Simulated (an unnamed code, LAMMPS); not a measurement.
# Liquid (K,Li)2CO3 at 1000 K (186 atoms): cost and accuracy of settings, part 4 of 4

One fixed geometry of liquid (K,Li)2CO3 at 1000 K (186 atoms) is solved on a ladder of settings. A setting counts as converged where the r.m.s. difference of forces stays under 1 % of the r.m.s. force.

unnamed code; Kohn-Sham DFT, PBE, PAW (set soft_2), plane waves.

The cell: 31 C, 93 O, 24 K and 38 Li. The starting topology of bonds comes from the classical model. Only the Γ point is sampled, in a cell whose shortest periodic width is 14 Å.

So far. Step 8 (Support functions low): Forces differ from the reference by 5.6 meV/Å r.m.s., 0.24 % of their size, well within a tolerance of 1 %; the energy by -4.9 meV/atom and the pressure by -0.021 GPa. It took 3.6 min and 14 cycles; the reference's time can't be set against it, since the two runs asked for unlike analyses. Step 9 (Functional r2SCAN (500 eV)): Forces differ from the reference by 228 meV/Å r.m.s., 9.9 % of their size; the pressure by -2.5 GPa and the gap by +0.43 eV.

## 10. The ladder side by side

Each row is set against the plane-wave reference (Kohn-Sham DFT, PBE, PAW (set soft_2), plane waves; r.m.s. force component 2.30 eV/Å). Energies are set beside the reference only for runs with its functional, potentials and electron count. The program adds a Pulay correction for the finite basis to its stress, so pressure follows the cutoff otherwise than in a code without one. Times are for 8 threads of Arm Neoverse V1, shared host. The reference's time includes grids, which some other runs skip.

| run | Δ force, r.m.s. (meV/Å) | share of r.m.s. force (%) | Δ energy (meV/atom) | Δ pressure (GPa) | Δ gap (eV) | cycles | time | host memory (GiB) |
| --- | --- | --- | --- | --- | --- | --- | --- | --- |
| reference | - | - | - | - | - | 11 | 61 s | 4.5 |
| spin polarised § | 0.007 | 3.0e-4 | 0 | 0 | 0 | 16 | 87 s | 7.3 |
| functional LDA | 309 | 13.4 | - | -4.98 | -0.105 | 12 | 58 s | 4.3 |
| cutoff 250 eV | 282 | 12.3 | 1109 | 0.350 | 0.0166 | 12 | 34 s | 2.4 |
| charge +1 (smearing 0.025 eV, spin polarised) | 78.1 | 3.39 | - | - | - | 49 | 4.5 min | 8.0 |
| support functions low | 5.57 | 0.242 | -4.89 | -0.0213 | 0.002 | 14 | 3.6 min | 8.1 |
| functional r2SCAN (500 eV) | 228 | 9.88 | - | -2.52 | 0.431 | 11 | 2 min | 8.9 |

§ No starting moments were typed, so this run doesn't test for magnetism.

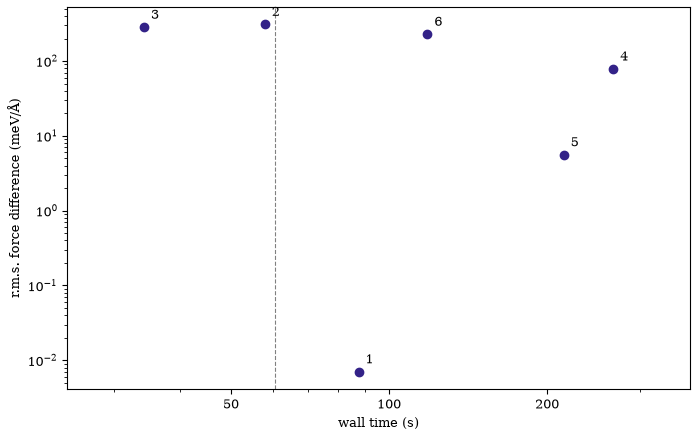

Force difference from the reference against wall time; the dashed line marks the reference's time. Points: 1 spin polarised; 2 functional LDA; 3 cutoff 250 eV; 4 charge +1 (smearing 0.025 eV, spin polarised); 5 support functions low; 6 functional r2SCAN (500 eV).

## 11. What the reference run shows

The comparisons rest on this run, so its electronic structure is set out here.

Length of the force by element:

```
element  coordination  atoms  mean length of the force (eV/Å)  spread  least  most
      C           all     31                             4.73    1.98   1.21  8.82
      K           all     24                            0.580   0.281  0.239  1.32
     Li           all     38                            0.683   0.302   0.22  1.36
      O           all     93                             3.80    2.87  0.676  16.0
```

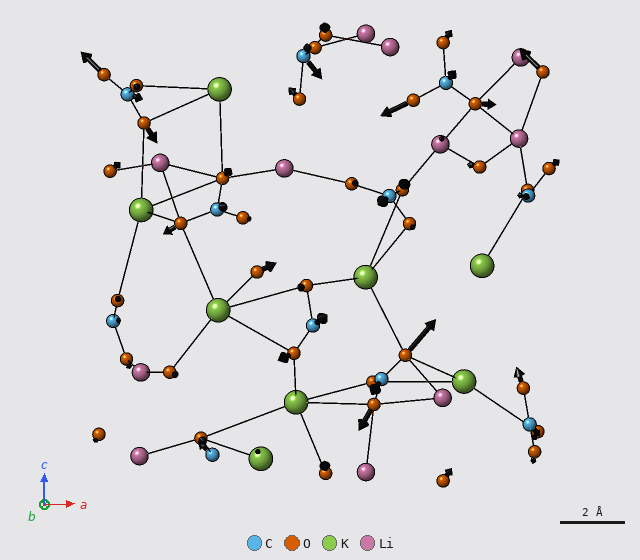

Forces as arrows; the longest in the cell is 16.0 eV/Å. Drawn is a slice 4 Å thick, seen along the normal of the ac plane. Bonds to atoms that aren't drawn are left out.

Löwdin charges by element (they lack the spilled electrons, 0.050 e an atom on average):

```csv
element,coordination,atoms,mean charge (e),spread,least,most
C,all,31,0.645,0.0212,0.596,0.685
K,all,24,0.848,0.0118,0.834,0.871
Li,all,38,0.776,0.0134,0.753,0.805
O,all,93,-0.651,0.0437,-0.783,-0.561
```

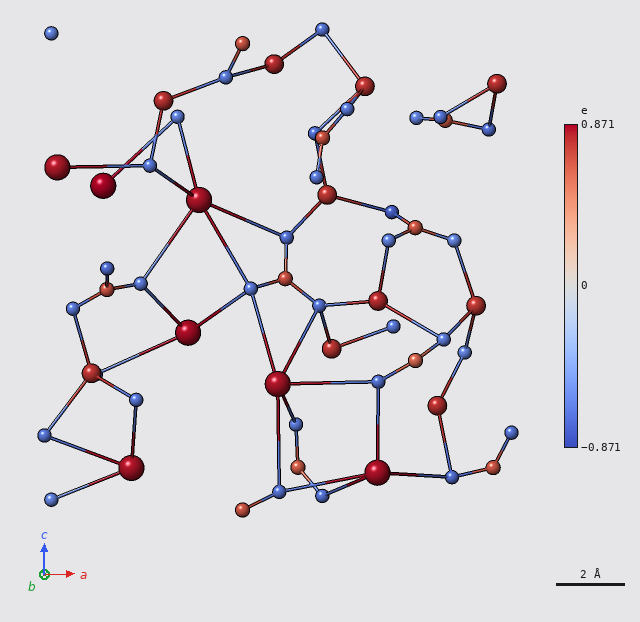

Atoms coloured by Löwdin charge. Drawn is a slice 4 Å thick, seen along the normal of the ac plane. Bonds to atoms that aren't drawn are left out.

Density of states as counts of states in windows of 1 eV (from the Fermi level), total and the larger projections:

```csv
from (eV),to (eV),total,O p,C p,O s,K p
-14,-13,86.2,0.9,0.2,0.1,84.7
-13,-11,0.0,0.0,0.0,0.0,0.0
-11,-10,0.2,0.1,0.0,0.1,0.0
-10,-9,33.5,18.8,0.7,8.8,0.2
-9,-8,52.1,30.2,7.3,9.6,0.3
-8,-7,128.5,82.3,26.8,14.9,0.5
-7,-6,33.4,21.3,7.2,3.9,0.1
-6,-5,0.2,0.1,0.1,0.0,0.0
-5,-4,35.2,33.1,0.2,0.1,0.1
-4,-3,135.8,129.7,0.5,0.4,0.3
-3,-2,82.1,79.4,0.3,0.2,0.1
-2,-1,49.0,48.1,0.1,0.1,0.0
-1,0,7.9,7.8,0.0,0.0,0.0
0,1,2.0,0.8,0.6,0.1,0.0
1,2,2.2,0.3,0.2,0.3,0.0
2,3,19.0,3.8,3.9,1.1,0.0
3,4,43.9,9.3,10.4,1.6,0.1
4,5,62.4,9.7,10.0,1.7,0.1
```

Between -26 and -14 eV lie 244 more states.

The stored curve holds about 888 of the 1012 electrons; the rest, give or take the few that broadening carries across the Fermi level, lie in deeper levels below its range.

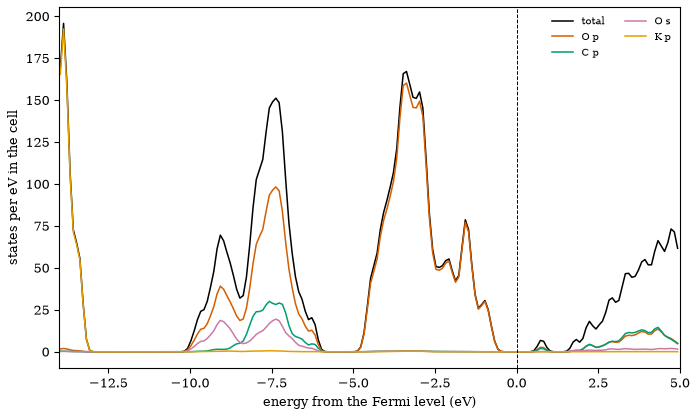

Total and projected density of states, with the broadening of the input.

The levels nearest the highest filled one (over half full), pooled over k-points and spins:

```csv
level less the highest filled one (eV),occupation
-0.330,2
-0.265,2
-0.227,2
-0.151,2
-0.119,2
0,2
1.54,0
2.58,0
2.89,0
3.01,0
3.06,0
3.28,0
```

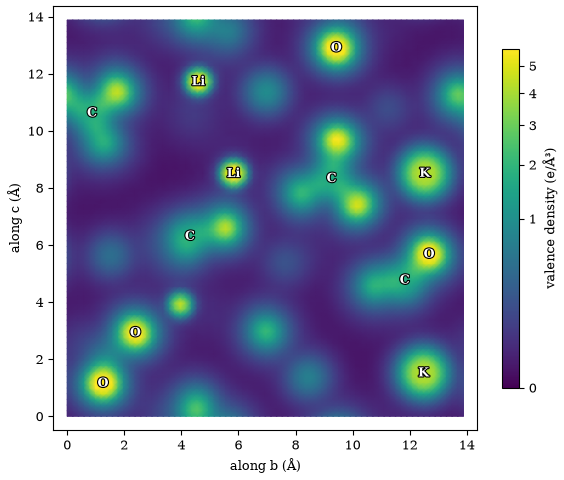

Valence density in the bc plane at fractional x = 0.261, with atoms of C and O and K and Li within 0.2 Å of it. It is the smooth field of the valence electrons, not physical close to the nuclei. The map starts off the cell's origin, so that atoms lie inside it. The colour scale is stretched toward low values.

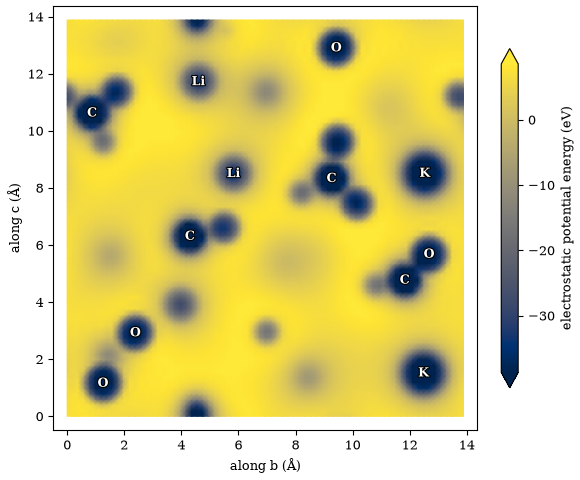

Electrostatic potential energy in the bc plane at fractional x = 0.261, with atoms of C and O and K and Li within 0.2 Å of it. With pseudopotentials it is smooth inside the atoms' cores, unlike the true potential. The map starts off the cell's origin, so that atoms lie inside it.

Mean Löwdin charges: C +0.65, K +0.85, Li +0.78, O -0.65 e (they miss 0.92 % of the electrons, so they add up to more than the cell's charge). The largest share in the top eV of filled states is O p (99 % of the projected weight), and in the lowest eV of empty states O p (32 % of the projected weight).

## 12. Structure statistics

These statistics describe the geometry on which the runs were made.

Density 1.9 g/cm³, 14.39 Å³ an atom.

g(r), total and by pair (bins of 0.2 Å):

| r (Å) | total | O-O | O-Li | O-C | O-K | Li-Li | Li-C |
| --- | --- | --- | --- | --- | --- | --- | --- |
| 1.10 | 0.32 | 0.00 | 0.00 | 1.90 | 0.00 | 0.00 | 0.00 |
| 1.30 | 3.18 | 0.00 | 0.00 | 19.10 | 0.00 | 0.00 | 0.00 |
| 1.50 | 0.03 | 0.00 | 0.00 | 0.18 | 0.00 | 0.00 | 0.00 |
| 1.70 | 0.00 | 0.00 | 0.00 | 0.00 | 0.00 | 0.00 | 0.00 |
| 1.90 | 0.73 | 0.13 | 3.41 | 0.00 | 0.00 | 0.00 | 0.00 |
| 2.10 | 1.48 | 2.56 | 3.90 | 0.00 | 0.00 | 0.33 | 0.40 |
| 2.30 | 1.04 | 2.04 | 2.02 | 0.00 | 0.00 | 0.00 | 1.68 |
| 2.50 | 0.69 | 0.04 | 1.40 | 0.00 | 0.95 | 0.46 | 3.67 |
| 2.70 | 0.81 | 0.19 | 0.90 | 0.00 | 2.51 | 0.38 | 2.94 |
| 2.90 | 0.91 | 0.49 | 0.64 | 0.09 | 2.27 | 1.89 | 2.49 |
| 3.10 | 0.99 | 1.17 | 0.57 | 0.27 | 1.57 | 1.84 | 2.08 |
| 3.30 | 0.97 | 1.13 | 0.57 | 0.48 | 1.20 | 1.34 | 0.83 |
| 3.50 | 1.02 | 0.88 | 0.85 | 0.88 | 0.93 | 1.82 | 0.74 |
| 3.70 | 1.04 | 1.11 | 1.19 | 1.02 | 0.97 | 0.97 | 0.33 |
| 3.90 | 1.20 | 1.03 | 1.23 | 1.76 | 0.84 | 1.15 | 0.65 |
| 4.10 | 1.21 | 1.18 | 1.04 | 1.51 | 1.14 | 0.70 | 0.38 |
| 4.30 | 0.93 | 0.77 | 0.67 | 1.44 | 1.11 | 0.95 | 0.54 |
| 4.50 | 0.86 | 0.85 | 0.64 | 1.28 | 0.83 | 0.59 | 0.53 |
| 4.70 | 0.89 | 1.04 | 0.78 | 0.97 | 0.90 | 1.01 | 0.41 |
| 4.90 | 1.01 | 1.17 | 1.00 | 0.83 | 0.99 | 1.04 | 1.05 |
| 5.10 | 1.00 | 1.11 | 1.01 | 1.04 | 0.90 | 0.85 | 0.93 |
| 5.30 | 1.02 | 1.08 | 1.03 | 1.08 | 0.96 | 0.63 | 0.96 |
| 5.50 | 1.04 | 1.25 | 0.92 | 0.93 | 0.98 | 0.88 | 1.13 |
| 5.70 | 0.94 | 0.97 | 1.00 | 0.90 | 0.88 | 0.91 | 1.08 |
| 5.90 | 1.10 | 1.04 | 1.25 | 1.09 | 1.09 | 0.81 | 1.25 |
| 6.10 | 0.99 | 0.79 | 1.00 | 1.28 | 0.96 | 0.95 | 1.14 |
| 6.30 | 0.95 | 0.87 | 0.96 | 0.83 | 0.99 | 0.96 | 1.14 |
| 6.50 | 0.95 | 0.85 | 0.94 | 0.99 | 0.96 | 1.15 | 1.08 |

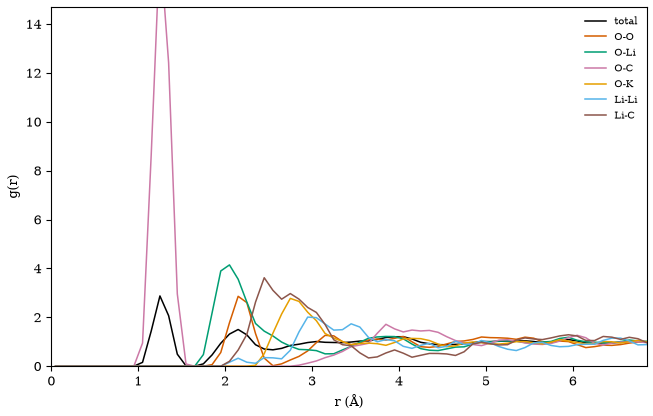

Pair distribution functions, lightly smoothed, with peaks cut at 14.

Bonds by pair of elements; cutoffs follow the first minimum of g(r), held within bounds set by covalent radii, and pairs that aren't listed don't count as bonded:

```csv
pair A-B,cutoff (Å),bonds,mean length (Å),spread (Å),shortest (Å),B about A,A about B
O-Li,2.58,159,2.15,0.197,1.82,1.71,4.18
O-C,1.73,93,1.28,0.055,1.14,1,3
O-K,3.43,155,2.94,0.24,2.48,1.67,6.46
```

The cutoff for O-Li falls short of the minimum of g(r), so counts run low and odd coordinations can be artefacts.

How many atoms have how many bonded neighbours:

| element | mean | 2 | 3 | 4 | 5 | 6 | 7 | 8 | 9 |
| --- | --- | --- | --- | --- | --- | --- | --- | --- | --- |
| C | 3 | 0 | 31 | 0 | 0 | 0 | 0 | 0 | 0 |
| K | 6.46 | 0 | 0 | 0 | 4 | 10 | 6 | 3 | 1 |
| Li | 4.18 | 0 | 6 | 20 | 11 | 1 | 0 | 0 | 0 |
| O | 4.38 | 1 | 8 | 43 | 37 | 4 | 0 | 0 | 0 |

Bond angles, per cent of each kind in bins of 5°:

```csv
angle (°),O-Li-O,K-O-Li,C-O-Li,C-O-K
50–55,1.9,0.0,0.0,0.0
55–60,6.1,1.4,0.0,0.0
60–65,5.3,4.5,0.6,0.6
65–70,0.8,0.9,0.6,0.0
70–75,0.4,5.4,3.8,0.6
75–80,1.5,6.8,8.8,8.4
80–85,2.7,9.5,8.2,11.0
85–90,7.2,11.3,11.9,9.7
90–95,11.4,8.1,8.2,5.8
95–100,5.7,10.4,7.5,6.5
100–105,7.2,8.1,6.9,7.1
105–110,8.0,5.0,6.9,9.0
110–115,8.0,3.2,1.3,6.5
115–120,5.7,2.7,2.5,4.5
120–125,4.6,3.6,2.5,5.2
125–130,4.2,1.8,8.8,1.9
130–135,4.2,2.3,2.5,5.2
135–140,4.2,0.5,5.7,1.9
140–145,2.3,3.2,1.3,3.2
145–150,1.9,0.9,1.3,4.5
150–155,3.0,3.6,3.1,5.2
155–160,2.3,2.3,2.5,2.6
160–165,0.8,2.7,0.6,0.0
165–170,0.4,1.4,3.1,0.6
170–175,0.4,0.5,1.3,0.0
```

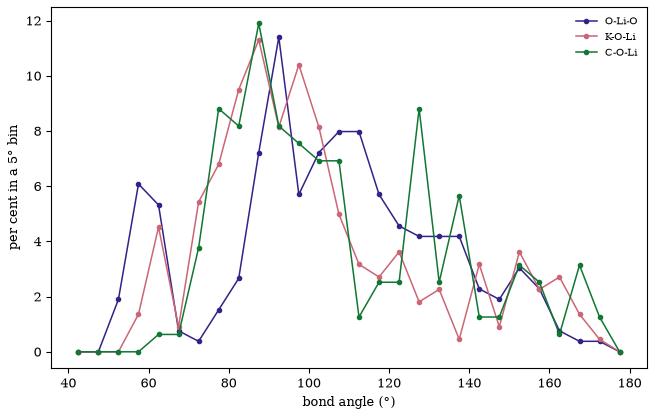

Distributions of the most common bond angles.

Bond angles (no mean is given where the spread exceeds 20°):

```
 angle  count  mean (°)  spread (°)
O-Li-O    263         -           -
K-O-Li    221         -           -
C-O-Li    159         -           -
 C-O-K    155         -           -
```

Bond length by coordination (bonds to H left out):

| element | coordination | atoms | mean bond length (Å) |
| --- | --- | --- | --- |
| K | 5 | 4 | 2.89 |
| K | 6 | 10 | 2.94 |
| K | 7 | 6 | 2.95 |
| K | 8 | 3 | 2.95 |
| K | 9 | 1 | 3.00 |
| Li | 3 | 6 | 2.18 |
| Li | 4 | 20 | 2.12 |
| Li | 5 | 11 | 2.19 |
| Li | 6 | 1 | 2.24 |
| O | 2 | 1 | 1.68 |
| O | 3 | 8 | 1.96 |
| O | 4 | 43 | 2.22 |
| O | 5 | 37 | 2.31 |
| O | 6 | 4 | 2.41 |

For some of the pairs, g(r) has its first main peak near 2.2 Å (O-O), 2.0 Å (O-Li), 1.3 Å (O-C), 2.8 Å (O-K) and 2.4 Å (Li-C).

The surroundings of O4, which bears the longest force, nearest first, numbered as they follow in the input and with coordinates relative to it.

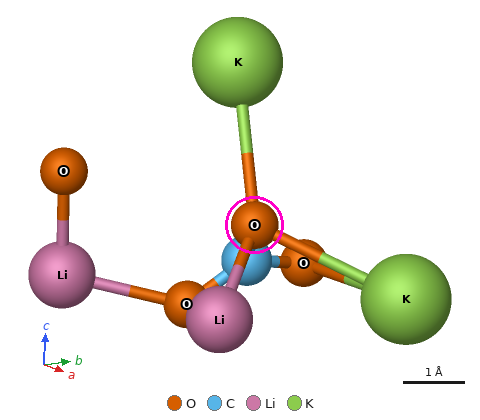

The atoms of the table, within 3.4 Å (arrows a, b, c point along x, y, z); some may hide others; the central atom is ringed.

```csv
atom,x,y,z,distance (Å),bonds,Löwdin charge (e),Fx,Fy,Fz (eV/Å)
O4,0.00,0.00,0.00,0.00,4,-0.58,10.15,-2.03,12.24
C1,-0.73,0.39,-0.79,1.14,3,0.67,-2.48,5.74,-5.12
O2,-1.03,-0.55,-1.50,1.90,5,-0.66,-4.96,-4.11,-7.78
O3,-0.91,1.68,-0.99,2.15,4,-0.71,-0.72,-0.42,-0.39
Li156,1.08,-1.40,-1.23,2.16,3,0.80,-0.30,-0.36,0.62
K136,-1.23,0.38,2.45,2.77,6,0.87,-0.36,-0.11,-0.06
K132,1.98,1.71,-0.99,2.79,6,0.87,0.31,0.22,-0.14
O27,-2.08,-2.41,0.69,3.26,4,-0.72,2.37,-0.55,-0.26
Li168,-2.27,-2.22,-1.11,3.36,5,0.76,0.35,-0.22,0.00
```

The column of bonds counts only the pairs O-Li within 2.58 Å, O-C within 1.73 Å, O-K within 3.43 Å; other neighbours, such as metal atoms beside each other in a compound, aren't counted, and periodic images can show an atom twice.

## 13. Outcome

```json
{
 "free energy per atom": "-566.1414 eV/atom",
 "pressure": "4.23 GPa",
 "r.m.s. force component": "2.302 eV/Å",
 "gap (highest filled to lowest empty level)": "1.542 eV",
 "wall time of the 7 DFT runs": "14 min"
}
```

**Reading.** No finished run tests a higher cutoff or a denser k-mesh on its own, so convergence there is open. Of the numerical variants, support functions low (0.24 %) stays within 1 % of the reference; cutoff 250 eV (12 %) lies over 1 %. Among the changes of functional, dispersion, potentials or spin set against this reference that can be judged, functional LDA moves the forces most, by 309 meV/Å r.m.s. (13 %). Left aside here: spin polarised (0.007 meV/Å). At 186 atoms the run with support functions low takes roughly 3.5 times the time of plane waves (whose run also made extra analyses, so the like-for-like ratio is larger), in 14 SCF cycles against 11. Differences between support functions and plane waves include what basis error the plane-wave run still has.

In the run with charge +1 (smearing 0.025 eV, spin polarised): the moment of 0.88 μB falls short of a whole electron because smearing spreads the odd electron over both spins. In the reference run: filled and empty levels are parted by 1.54 eV (at Γ alone); a semilocal functional tends to put such gaps too low. In a disordered cell it changes from sample to sample and from frame to frame.

Caveats: In the spin-polarised runs the search for a state of lower energy was switched off. The force components of 2.3 eV/Å r.m.s. reflect the temperature of the frame as well as the gap between the generating potential and DFT. The pressure of 4.2 GPa is that of one thermal frame, in which the classical model's bond lengths enter as well as the volume, without the kinetic term. Charged cells carry a uniform neutralising background, with no correction for images.

[Logs are printed without paths, hosts, clocks, repeated set-up lines and the standing remarks that a program may print on its own settings, such as how far it seeks lower states.]

[Hosts, paths, dates, database ids (printed as entryN), source tags and the programs' standing remarks are cut or masked in the printed files.]
